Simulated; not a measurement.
## C$_{2}$H$_{8}$GaP: a changed input and its effect

System: C$_{2}$H$_{8}$GaP (GaMe2(PH2)).
Method of the first run: RKS PBE0-D4/def2-TZVP.

The geometry comes from this level: PBE0-D4/def2-SVP. Text and figures count atoms from 1; the logs count them from 0 in places.

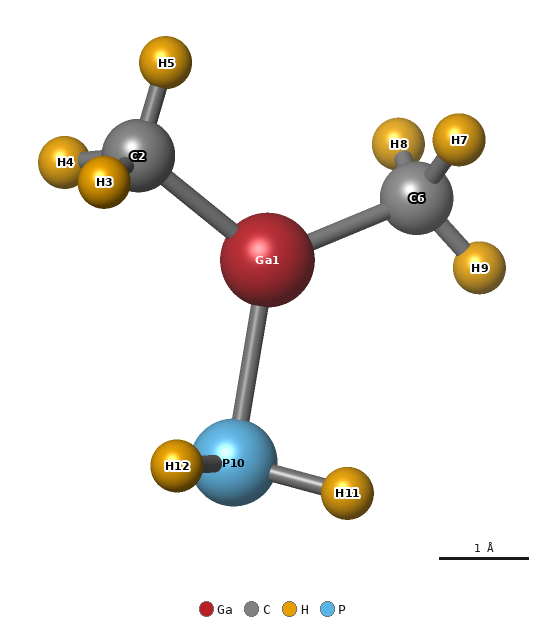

The structure as given in the input (ball-and-stick view, seen at a tilt; atoms are numbered from 1 in the order of the input). Sticks mark near contacts.

## Input, the first run
```yaml
crystal:
  periodic: [false, false, false]
  atoms:
    - {symbol: Ga, position_ang: [-0.068490, -0.084901, 0.106461]}
    - {symbol: C, position_ang: [1.899167, 0.009693, 0.194361]}
    - {symbol: H, position_ang: [2.361475, -0.763271, -0.439380]}
    - {symbol: H, position_ang: [2.227973, -0.185149, 1.229003]}
    - {symbol: H, position_ang: [2.286737, 0.993938, -0.107886]}
    - {symbol: C, position_ang: [-1.184724, 1.517339, -0.159926]}
    - {symbol: H, position_ang: [-0.907835, 2.017996, -1.102325]}
    - {symbol: H, position_ang: [-0.995615, 2.238819, 0.652643]}
    - {symbol: H, position_ang: [-2.261022, 1.296013, -0.184963]}
    - {symbol: P, position_ang: [-1.092735, -2.130523, 0.542669]}
    - {symbol: H, position_ang: [-2.076641, -2.003736, -0.485363]}
    - {symbol: H, position_ang: [-0.188270, -2.906218, -0.245295]}
basis:
  gaussian: {orbitals: def2-TZVP, initial_orbitals: start.molden}
hamiltonian: {xc: pbe0, dispersion: d4}
scf: {omitted_lower_state_checks: [starts]}
output: {orbitals: {seedname: orbitals}}
```

Command:
```bash
dft run in.yaml --threads 4 --pin off --events-out ev --progress --plain --max-ram 3916MiB
```

Hardware: 4 threads of Arm Neoverse V2, 23 GiB of memory available, shared host.

## Output (the first run)
```
Functional definition: PBE0
  parameter a = 0.25
  parameter kappa = 0.804
  parameter beta = 0.06672455060314922
  exchange = (1 - a)*pbe_x(kappa = kappa, mu = beta*pi^2/3) + a*exact_x
  correlation = pbe_c(beta = beta)
these checks for a lower state are left out or cut short: starts
1407 factors; their error is unknown
mean field evaluation 1: about -63857.4634 eV, gradient 1.3e2 eV
mean field evaluation 2: about -63859.5338 eV, gradient 2.9e0 eV
mean field evaluation 4: about -63859.7423 eV, gradient 3.1e-1 eV
mean field evaluation 8: about -63859.7425 eV, gradient 9.4e-6 eV
mean field -63859.74247838 eV, -2346.8022503922 hartree, gradient 9.4e-6 eV, S^2 0.000000; 0 other end points of the search recorded, 0 dependent functions left out
reference -63859.74251292 eV, -2346.8022516617 hartree; 33, 33 occupied and 162, 162 virtual orbitals, 1407 factors
Total energy: -63859.95476599 eV, -2346.8100518180 hartree
Checks for a lower state left out: starts
```

The input of the second run differs as follows (lines with − go, lines with + come):
```diff
-hamiltonian: {xc: pbe0, dispersion: d4}
+hamiltonian: {xc: {name: BHLYP}, dispersion: d4}
```

What does this change do to the results?

The total energies belong to different models, so their difference says nothing on which is more stable or more accurate. The HOMO goes from −6.79 to −7.70 eV. The LUMO goes from −0.92 to −0.15 eV.

## Output (the second run)
```
Functional definition: BHLYP
  parameter a = 0.5
  exchange = (1 - a)*b88_x + a*exact_x
  correlation = lyp_c
these checks for a lower state are left out or cut short: starts
1564 factors; their error is unknown
mean field evaluation 1: about -63870.1109 eV, gradient 1.0e1 eV
mean field evaluation 2: about -63870.2107 eV, gradient 1.5e-1 eV
mean field evaluation 4: about -63870.6137 eV, gradient 3.7e-4 eV
mean field -63870.61367272 eV, -2347.2017594157 hartree, gradient 2.4e-5 eV, S^2 0.000000; 0 other end points of the search recorded, 0 dependent functions left out
reference -63870.61387714 eV, -2347.2017669281 hartree; 33, 33 occupied and 162, 162 virtual orbitals, 1564 factors
Total energy: -63870.94949101 eV, -2347.2141005101 hartree
Checks for a lower state left out: starts
```

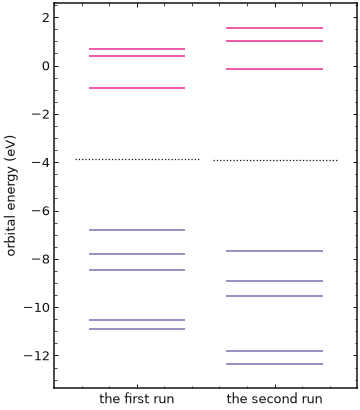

The five highest filled and three lowest empty orbital energies of the two runs; the dotted lines part filled from empty levels. The HOMO–LUMO gap is 5.88 eV in the first run and 7.54 eV in the second run.

## The two runs side by side

```csv
quantity,the first run,the second run
outcome,converged,converged
total energy (hartree),−2346.810052,−2347.214101
HOMO (eV),−6.79,−7.70
LUMO (eV),−0.92,−0.15
basis functions,195,195
wall time (shared host),2.6 s,2.5 s
```
